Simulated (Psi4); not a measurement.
# C4H8S2 (1,3-dithiane): TPSS/6-31G(d) (spherical functions)

What is the vertical ionisation energy of C4H8S2 (1,3-dithiane) at TPSS/6-31G* (spherical functions)? 

The results are computed with Psi4 1.11.

### 1 The structure to begin with

C4H8S2 has 14 atoms, charge 0, and is taken as a singlet. SMILES: `C1CSCSC1`. Geometry: relaxed at PBE0-D4/def2-TZVP. This is one conformer, not always the lowest.

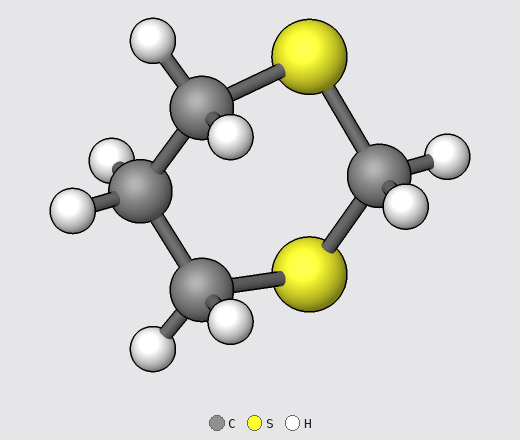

Viewed from a chosen angle; carbon grey, sulfur yellow, hydrogen white.

### 2 Energy and gradient at TPSS/6-31G(d) (spherical functions)

Input file calc.inp:

```
memory 2200 mb

molecule mol {
  0 1
  C
  C 1 1.519078
  S 2 1.804571 1 114.23269
  C 3 1.798364 2 98.55358 1 58.39864
  S 4 1.798365 3 115.14727 2 -60.2457
  C 1 1.519074 2 113.39725 3 -65.77486
  H 1 1.09324 6 109.65724 5 -57.16678
  H 1 1.096883 7 107.5584 6 117.43685
  H 2 1.095565 1 110.52611 7 -179.51067
  H 2 1.091843 9 107.24087 1 -120.63167
  H 4 1.093546 3 109.82728 2 64.33496
  H 4 1.090624 11 108.1774 5 116.19801
  H 6 1.091851 1 110.5984 7 60.90288
  H 6 1.095562 13 107.24073 1 -120.58678
  symmetry c1
  no_reorient
  no_com
}

set globals {
  basis                6-31G*
  puream               true
  e_convergence        1e-09
  d_convergence        1e-08
  scf_type             pk
  dft_radial_points    99
  dft_spherical_points 590
}

E, wfn = gradient("tpss", return_wfn=True)
oeprop(wfn, "WIBERG_LOWDIN_INDICES", "MULLIKEN_CHARGES", "DIPOLE", title="TPSS")
print_variables()
```

The run is started by

```sh
$ psi4 -i calc.inp -o calc.out -n 1
```

calc.out (excerpt; [...] marks lines left out):

```text
[...]
  Running in c1 symmetry.
[...]
  Nuclear repulsion =  379.740404474606294
[...]
  Multiplicity = 1
[...]
  Nalpha       = 32
  Nbeta        = 32
[...]
    Number of basis functions: 108
[...]
   @RKS iter   1:  -953.23017391458200    1.31138e-01   8.13750e-03 DIIS/ADIIS
[...]
   @RKS iter  12:  -953.65663688697737   -7.95808e-13   6.05309e-09 DIIS
[...]
  @RKS Final Energy:  -953.65663688697737
   => Energetics <=
    Nuclear Repulsion Energy =            379.7404044746062937
    One-Electron Energy =               -2066.0526887565242760
    Two-Electron Energy =                 808.9379496622029819
    DFT Exchange-Correlation Energy =     -76.2823022672623239
    Empirical Dispersion Energy =           0.0000000000000000
    VV10 Nonlocal Energy =                  0.0000000000000000
    Total Energy =                       -953.6566368869773669
[...]
  -Total Gradient:
     Atom            X                  Y                   Z
    ------   -----------------  -----------------  -----------------
       1        0.005530504111    -0.002214487347     0.003909826222
       2        0.000206645581    -0.008291153043    -0.003079567905
       3        0.012321888114     0.007870389610    -0.012933205018
       4       -0.007002044653     0.002689605961    -0.004918607096
       5       -0.002904088590     0.014719537211     0.012485287968
       6       -0.004346969986    -0.006240110205     0.004523592832
       7        0.002981409678     0.001636776019     0.001343897995
       8        0.000288439362    -0.003728212629     0.001177816430
       9       -0.002954650054    -0.002655033198    -0.001163701414
      10        0.002956861736    -0.001889396935    -0.001145977210
      11       -0.003342077386    -0.001652664766    -0.001557202310
      12       -0.000778365911     0.002971606879    -0.001267811779
[...]
 Multipole Moments:
 ------------------------------------------------------------------------------------
     Multipole            Electronic (a.u.)      Nuclear  (a.u.)        Total (a.u.)
 ------------------------------------------------------------------------------------
 L = 1.  Multiply by 2.5417464519 to convert [e a0] to [Debye]
 Dipole X            :         -0.2197410            0.4609297            0.2411887
 Dipole Y            :         -5.6897464            6.5715037            0.8817573
 Dipole Z            :          1.4020400           -1.4952211           -0.0931811
 Magnitude           :                                                    0.9188855
[...]
  Mulliken Charges: (a.u.)
   Center  Symbol    Alpha    Beta     Spin     Total
       1     C     3.13781  3.13781  0.00000 -0.27562
       2     C     3.22267  3.22267  0.00000 -0.44533
       3     S     7.94105  7.94105  0.00000  0.11790
       4     C     3.29471  3.29471  0.00000 -0.58942
       5     S     7.94105  7.94105  0.00000  0.11789
       6     C     3.22267  3.22267  0.00000 -0.44533
       7     H     0.40751  0.40751  0.00000  0.18498
       8     H     0.42012  0.42012  0.00000  0.15976
       9     H     0.41139  0.41139  0.00000  0.17721
      10     H     0.40240  0.40240  0.00000  0.19519
      11     H     0.39686  0.39686  0.00000  0.20628
[...]
```

Wall time 76 s (1 thread of AMD EPYC 9B45 (Zen 5), shared host); peak memory 1.1 GiB.

### 3 The doublet cation at the same level

Input file c4h8s2.xyz:

```xyz
14
C4H8S2
C      1.256860     0.040180    -0.196830
C      0.416360     1.305280    -0.170760
S     -1.126430     1.188800    -1.099580
C     -1.858430    -0.204000    -0.228720
S     -0.906090    -1.728350    -0.288060
C      0.600660    -1.134640     0.508000
H      1.481600    -0.230780    -1.231840
H      2.209460     0.251520     0.304210
H      0.189930     1.594840     0.861300
H      0.957770     2.135640    -0.628470
H     -2.054570     0.070550     0.811470
H     -2.814020    -0.410640    -0.712050
H      1.269940    -1.997210     0.521250
H      0.376950    -0.881190     1.550100
```

Input file c4h8s2.py:

```python
import psi4

psi4.set_memory(2200000000)
psi4.set_num_threads(1)
psi4.set_output_file('output.dat', False)

with open('c4h8s2.xyz') as f:
    atoms = ''.join(f.readlines()[2:])
mol = psi4.geometry('1 2\n' + atoms + 'symmetry c1')

options = {'basis': '6-31G*', 'reference': 'uks', 'puream': True, 'e_convergence': 1e-09, 'd_convergence': 1e-08, 'scf_type': 'pk', 'dft_radial_points': 99, 'dft_spherical_points': 590, 'maxiter': 100}
psi4.set_options(options)

e, wfn = psi4.gradient('tpss', molecule=mol, return_wfn=True)
psi4.oeprop(wfn, 'WIBERG_LOWDIN_INDICES', 'LOWDIN_CHARGES', 'QUADRUPOLE', title='TPSS')
print('gradient / Eh bohr^-1')
print(e.np.round(6))
print(f'energy = {wfn.energy():.10f} Eh')
```

The run is started by

```sh
$ python c4h8s2.py
```

output.dat (excerpt; [...] marks lines left out):

```text
[...]
  Running in c1 symmetry.
[...]
  Nuclear repulsion =  379.740440734128413
[...]
  Multiplicity = 2
[...]
  Nalpha       = 32
  Nbeta        = 31
[...]
    Number of basis functions: 108
[...]
   @UKS iter   1:  -952.99519403490979    3.66119e-01   7.76096e-03 DIIS/ADIIS
[...]
   @UKS iter  16:  -953.36709362622003   -1.70530e-12   6.78541e-09 DIIS
[...]
   @S^2 Observed:                7.535070232E-01
[...]
  @UKS Final Energy:  -953.36709362622003
   => Energetics <=
    Nuclear Repulsion Energy =            379.7404407341284127
    One-Electron Energy =               -2052.1368257572030416
    Two-Electron Energy =                 794.9899567618915626
    DFT Exchange-Correlation Energy =     -75.9606653650369879
    Empirical Dispersion Energy =           0.0000000000000000
    VV10 Nonlocal Energy =                  0.0000000000000000
    Total Energy =                       -953.3670936262200257
  UHF NO Occupations:
  HONO-2 :   30  A 1.9996798
  HONO-1 :   31  A 1.9990690
[...]
  -Total Gradient:
     Atom            X                  Y                   Z
    ------   -----------------  -----------------  -----------------
       1       -0.008576640149     0.002275975739     0.010510475042
       2       -0.001548325216    -0.014823389007    -0.006798802754
       3       -0.007065700123     0.006516321190     0.015507756514
       4        0.024881254843    -0.003642988450    -0.019854300923
       5       -0.006686129293     0.001463640155     0.016912762045
       6       -0.003335906922     0.008846869811    -0.013381142496
       7       -0.002881341090     0.000657633793     0.003149336149
       8       -0.000929936796    -0.000380519892    -0.001115510097
       9        0.003058305426    -0.000482725602    -0.003657883045
      10       -0.002223028154    -0.001827837493     0.002506471213
      11        0.001025101441    -0.000612599072    -0.002478597036
      12        0.003731529459     0.000534099376     0.000908478828
[...]
```

Standard output:

```text
gradient / Eh bohr^-1
[[-0.008577  0.002276  0.01051 ]
 [-0.001548 -0.014823 -0.006799]
 [-0.007066  0.006516  0.015508]
 [ 0.024881 -0.003643 -0.019854]
 [-0.006686  0.001464  0.016913]
 [-0.003336  0.008847 -0.013381]
 [-0.002881  0.000658  0.003149]
 [-0.00093  -0.000381 -0.001116]
 [ 0.003058 -0.000483 -0.003658]
 [-0.002223 -0.001828  0.002506]
 [ 0.001025 -0.000613 -0.002479]
 [ 0.003732  0.000534  0.000908]
 [-0.002549  0.00252   0.001296]
 [ 0.003101 -0.001044 -0.003504]]
energy = -953.3670936262 Eh
```

Wall time 2.4 min (1 thread of AMD EPYC 9B45 (Zen 5), shared host); peak memory 1.1 GiB.

### 4 Outcome

Level: TPSS/6-31G* (spherical functions).

| quantity | value |
| --- | --- |
| singlet C4H8S2: total energy | -953.65664 Eh |
| singlet C4H8S2: dipole moment | 2.34 D |
| singlet C4H8S2: HOMO energy | -5.02 eV |
| singlet C4H8S2: LUMO energy | -0.03 eV |
| singlet C4H8S2: HOMO–LUMO gap | 4.98 eV |
| singlet C4H8S2: largest force on an atom | 1.004 eV/Å |
| doublet cation: total energy | -953.36709 Eh |
| doublet cation: HOMO energy (highest over α and β) | -11.16 eV |
| doublet cation: LUMO energy (lowest over α and β) | -10.73 eV |
| doublet cation: ⟨S²⟩ | 0.754 |
| doublet cation: largest force on an atom | 1.648 eV/Å |
| vertical ionisation energy (to the doublet cation) | 7.879 eV |

**Reading.** The vertical ionisation energy comes to 7.88 eV (760 kJ/mol). The largest force (singlet C4H8S2) is 1.00 eV/Å: the shape isn't a stationary point for this species at this level. −ε(HOMO) before ionisation, 5.02 eV, is 2.86 eV below this ionisation energy.
